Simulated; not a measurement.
# CH4S (methanethiol): B2PLYP/STO-3G

Aim: the electronic atomisation energy of CH4S (methanethiol) at B2PLYP/STO-3G, from 4 runs. 

Program for the calculation: unnamed code.

49 further runs of the same task are left out: 49 set aside as unsound or not needed.

## (1) The system as given

CH4S has 6 atoms, charge 0, and is taken as a singlet. SMILES: `CS`. The shape is that of a PBE0-D4/def2-TZVP optimisation.

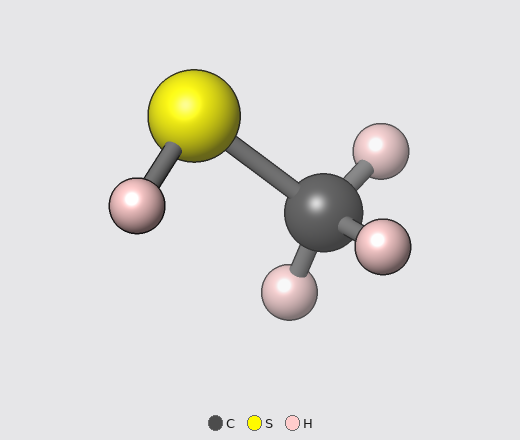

The structure, seen from a chosen angle (carbon dark grey, sulfur yellow, hydrogen pink).

## (2) The energy at B2PLYP/STO-3G

Input file run.yaml:

```yaml
basis:
  gaussian: {orbitals: STO-3G}
crystal:
  periodic: [false, false, false]
  atoms:
    - {symbol: C, position_ang: [-0.144730, -0.282510, -0.375110]}
    - {symbol: S, position_ang: [0.565000, 0.041950, 1.253720]}
    - {symbol: H, position_ang: [-1.183620, 0.040360, -0.430010]}
    - {symbol: H, position_ang: [-0.109440, -1.363350, -0.511920]}
    - {symbol: H, position_ang: [0.439040, 0.186520, -1.166170]}
    - {symbol: H, position_ang: [0.433740, 1.377050, 1.229490]}
accuracy: high
hamiltonian: {xc: {name: B2PLYP}}
correlation: {frozen_orbitals: {C: 1, H: 0, S: 5}}
```

Launch:

```bash
$ dft run run.yaml --threads 1 --pin off --max-ram 3480MiB --events-out events.jsonl --progress --plain --runs-dir runs
```

The log of the run:

```text
Warning: RAYON_NUM_THREADS=1 ignored (pool sized by the plan → 1); use --threads N
Functional definition: B2PLYP
  name "B2PLYP"
  parameter a = 0.53
  parameter c = 0.27
  exchange = (1 - a)*b88_x + a*exact_x
  correlation = (1 - c)*lyp_c + c*(mp2_os + mp2_ss)
312 factors; integrals over basis functions are off by at most 8.7e-9 eV
mean field evaluation 1: about -11796.6770 eV, gradient 8.8e0 eV
mean field evaluation 2: about -11796.6918 eV, gradient 8.8e0 eV
mean field evaluation 4: about -11797.0234 eV, gradient 5.1e-1 eV
mean field evaluation 8: about -11797.0240 eV, gradient 7.0e-4 eV
mean field -11797.02404584 eV, -433.5326373746 hartree, gradient 3.4e-8 eV, S^2 0.000000; 0 other end points of the search recorded, 0 dependent functions left out
6 core orbitals not correlated: weight in the atoms' cores, before any rotation towards them, 1.000 or more for the frozen orbitals, at most 0.000 for the correlated occupied ones
reference -11797.02406293 eV, -433.5326380026 hartree; 7, 7 occupied and 5, 5 virtual orbitals, 312 factors
second order -2.72183537 eV of doubles, -0.00000000 eV of singles
Total energy: -11797.75895848 eV, -433.5596449159 hartree
```

Run time: 1.2 s. Hardware: 1 thread of Arm Neoverse V1, shared host; peak memory 0.097 GiB.

## (3) The C atom, same level

Input file molecule.yaml:

```yaml
crystal:
  periodic: [false, false, false]
  atoms:
    - {symbol: C, position_ang: [0.000000, 0.000000, 0.000000]}
basis:
  gaussian:
    orbitals: STO-3G
magnetization:
  spin_polarized: true
  initial_magnetization: 2
hamiltonian:
  xc: {name: B2PLYP}
correlation:
  frozen_orbitals: {C: 1}
accuracy: high
```

Run the same way, it converges to -37.30786 Eh (log not shown).

## (4) The H atom at the same level

Input file molecule.yaml:

```yaml
crystal:
  periodic: [false, false, false]
  atoms:
    - {symbol: H, position_ang: [0.000000, 0.000000, 0.000000]}
basis:
  gaussian: {orbitals: STO-3G}
magnetization: {spin_polarized: true, initial_magnetization: 1}
correlation: {frozen_orbitals: {H: 0}}
accuracy: high
hamiltonian: {xc: {name: B2PLYP}}
total_charge: 0
```

Run the same way, it converges to -0.46478 Eh (log not shown).

## (5) The S atom, same level

Input file in.yaml:

```yaml
crystal:
  periodic: [false, false, false]
  atoms:
    - {symbol: S, position_ang: [0.000000, 0.000000, 0.000000]}
basis:
  gaussian:
    orbitals: STO-3G
magnetization:
  spin_polarized: true
  initial_magnetization: 2
hamiltonian:
  xc: {name: B2PLYP}
correlation:
  frozen_orbitals: {S: 5}
accuracy: high
```

Run the same way, it converges to -393.52933 Eh (log not shown).

## (6) What came out

At B2PLYP/STO-3G, 6 core orbitals frozen:

```
                     quantity          value
       molecule: total energy  -433.55964 Eh
         C atom: total energy   -37.30786 Eh
                 C atom: ⟨S²⟩          2.000
         H atom: total energy    -0.46478 Eh
                 H atom: ⟨S²⟩          0.750
         S atom: total energy  -393.52933 Eh
                 S atom: ⟨S²⟩          2.000
electronic atomisation energy      23.493 eV
```

What this shows: Taking the molecule apart into free atoms costs 23.49 eV (2267 kJ/mol), before zero-point energy and without spin-orbit coupling. In a minimal basis such a difference can be off by several eV, whatever the method.
